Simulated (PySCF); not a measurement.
```xyz
4
charge 0, multiplicity 1
Al   -0.3393   -1.0471    0.6418
H    -0.8867   -1.6884   -0.7020
H    -1.3022   -0.1812    1.5572
H     1.1714   -1.2730    1.0700
```

Work out the structure from the coordinates.

It has 4 atoms: 1 aluminium and 3 hydrogen (AlH₃). The point group is D3h. All atoms lie on one plane. Coordination: 1 Al trigonal planar.

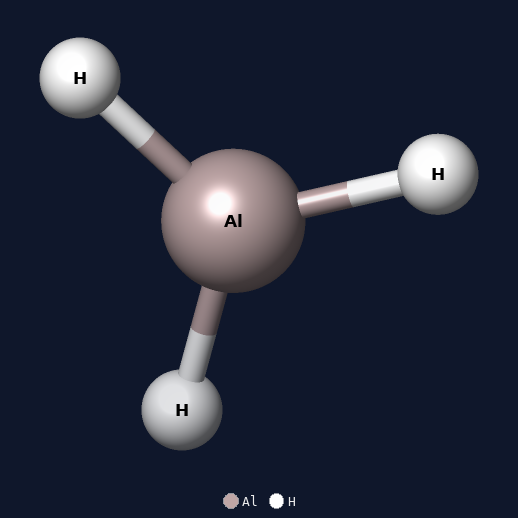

Figure made from data computed with PySCF.

The CCSD(T)/def2-TZVPP run behind this (4 atoms in its input) needed 6.5 s of wall time on 4 threads of Arm Neoverse V1. The host was shared with other jobs, which can slow a run.
